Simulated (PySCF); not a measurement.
# HF/6-311G(2df,2pd) run of C3H2NO− (SMILES C=C([O-])C#N)

What is the vertical ionisation energy of C3H2NO− at HF/6-311G(2df,2pd)? Input form: a Python script.

Program for the calculation: PySCF 2.14.0.

### Step 1. The molecule

C3H2NO− has 7 atoms, charge -1, and is taken as a singlet. SMILES: `C=C([O-])C#N`. Geometry: relaxed at GFN2-xTB.

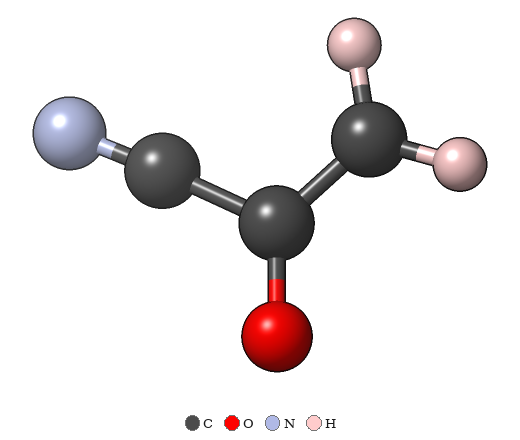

The structure, seen from a chosen angle (carbon dark grey, oxygen red, nitrogen light blue, hydrogen pink).

### Step 2. A single-point energy at HF/6-311G(2df,2pd)

input.py

```python
from pyscf import gto, scf

mol = gto.Mole()
mol.atom = '''
C      0.846654    -0.694002     1.640509
C     -1.055469     0.076005     0.071658
O     -3.422445     0.159663     0.449641
C     -0.134851     0.904933    -2.374120
N      0.502365     1.573651    -4.350924
H      0.467594    -1.368237     3.527438
H      2.796152    -0.651993     1.035816
'''
mol.basis = '6-311g(2df,2pd)'
mol.max_memory = 1860
mol.charge = -1
mol.verbose = 3
mol.unit = 'bohr'
mol.build()

mf = scf.RHF(mol)
mf.conv_tol = 1e-10
mf.kernel()
if not mf.converged:
    mf = mf.newton().run(mf.mo_coeff, mf.mo_occ)

e_final = mf.e_tot
print(f'total energy: {e_final:.8f} hartree')
```

Started as:

```bash
OMP_NUM_THREADS=1 python input.py
```

Standard output:

```text
converged SCF energy = -244.133892346571
total energy: -244.13389235 hartree
```

Wall time 8.7 s (1 thread of AMD EPYC 9R45 (Zen 5), shared host); peak memory 1.1 GiB.

### Step 3. Doublet neutral C3H2NO, same level

input.py

```python
from pyscf import gto, scf

molecule = gto.M(
    atom='''
C    0.448030  -0.367250   0.868120
C   -0.558530   0.040220   0.037920
O   -1.811080   0.084490   0.237940
C   -0.071360   0.478870  -1.256330
N    0.265840   0.832740  -2.302410
H    0.247440  -0.724040   1.866640
H    1.479660  -0.345020   0.548130
''',
    max_memory=1860,
    basis='6-311g(2df,2pd)',
    spin=1,
    verbose=4,
)

hf = scf.UHF(molecule)
hf.conv_tol = 1e-10
hf.kernel()
if not hf.converged:
    hf = hf.newton().run(hf.mo_coeff, hf.mo_occ)

e_tot = hf.e_tot
print('Final energy', e_tot)
```

Started as:

```bash
OMP_NUM_THREADS=1 python input.py
```

Standard output:

```text
PySCF version 2.14.0

[INPUT] num. atoms = 7
[INPUT] num. electrons = 35
[INPUT] charge = 0
[INPUT] spin (= nelec alpha-beta = 2S) = 1
[INPUT] symmetry False subgroup None
[INPUT] Mole.unit = angstrom
[INPUT] Symbol           X                Y                Z      unit          X                Y                Z       unit  Magmom
[INPUT]  1 C      0.448030000000  -0.367250000000   0.868120000000 AA    0.846653995589  -0.694001919247   1.640509043257 Bohr   0.0
[INPUT]  2 C     -0.558530000000   0.040220000000   0.037920000000 AA   -1.055468732353   0.076004784730   0.071658414644 Bohr   0.0
[INPUT]  3 O     -1.811080000000   0.084490000000   0.237940000000 AA   -3.422445189677   0.159662960265   0.449641434079 Bohr   0.0
[INPUT]  4 C     -0.071360000000   0.478870000000  -1.256330000000 AA   -0.134850856249   0.904933149270  -2.374119622075 Bohr   0.0
[INPUT]  5 N      0.265840000000   0.832740000000  -2.302410000000 AA    0.502364792954   1.573650532970  -4.350924326460 Bohr   0.0
[INPUT]  6 H      0.247440000000  -0.724040000000   1.866640000000 AA    0.467593832262  -1.368237303230   3.527438373158 Bohr   0.0
[INPUT]  7 H      1.479660000000  -0.345020000000   0.548130000000 AA    2.796152157474  -0.651993307497   1.035815580658 Bohr   0.0

nuclear repulsion = 135.993151763689
number of shells = 62
number of NR pGTOs = 247
number of NR cGTOs = 178
basis = 6-311g(2df,2pd)
ecp = {}

******** <class 'pyscf.scf.uhf.UHF'> ********
method = UHF
initial guess = minao
damping factor = 0
level_shift factor = 0
DIIS = <class 'pyscf.scf.diis.CDIIS'>
diis_start_cycle = 1
diis_space = 8
diis_damp = 0
SCF conv_tol = 1e-10
SCF conv_tol_grad = None
SCF max_cycles = 50
direct_scf = True
direct_scf_tol = 1e-13
number electrons alpha = 18  beta = 17
Set gradient conv threshold to 1e-05
[... 101 lines left out ...]
converged SCF energy = -244.097353230114  <S^2> = 1.0675515  2S+1 = 2.2956929
Final energy -244.09735323011418
```

Wall time 20 s (1 thread of AMD EPYC 9R45 (Zen 5), shared host); peak memory 1.1 GiB.

### Step 4. Results

At HF/6-311G(2df,2pd):

| quantity | value |
| --- | --- |
| singlet C3H2NO−: total energy | -244.13389 Eh |
| singlet C3H2NO−: HOMO energy | -2.99 eV |
| singlet C3H2NO−: LUMO energy | 8.73 eV |
| singlet C3H2NO−: HOMO–LUMO gap (to an unbound level, set by the basis) | 11.72 eV |
| doublet neutral C3H2NO: total energy | -244.09735 Eh |
| doublet neutral C3H2NO: dipole moment | 4.02 D |
| doublet neutral C3H2NO: HOMO energy (highest over α and β) | -11.99 eV |
| doublet neutral C3H2NO: LUMO energy (lowest over α and β) | 0.87 eV |
| doublet neutral C3H2NO: ⟨S²⟩ | 1.068 |
| vertical detachment energy (to the doublet neutral) | 0.994 eV |

What this shows: Removing an electron at fixed nuclei costs 0.99 eV (22.9 kcal/mol). The negative HOMO energy of the first species, 2.99 eV, lies 1.99 eV above that difference. ⟨S²⟩ (doublet neutral C3H2NO) is 1.07 where a pure doublet has 0.75: the reference is spin-contaminated. Mulliken charges (doublet neutral C3H2NO) run from -0.29 on N5 to +0.21 on C2.
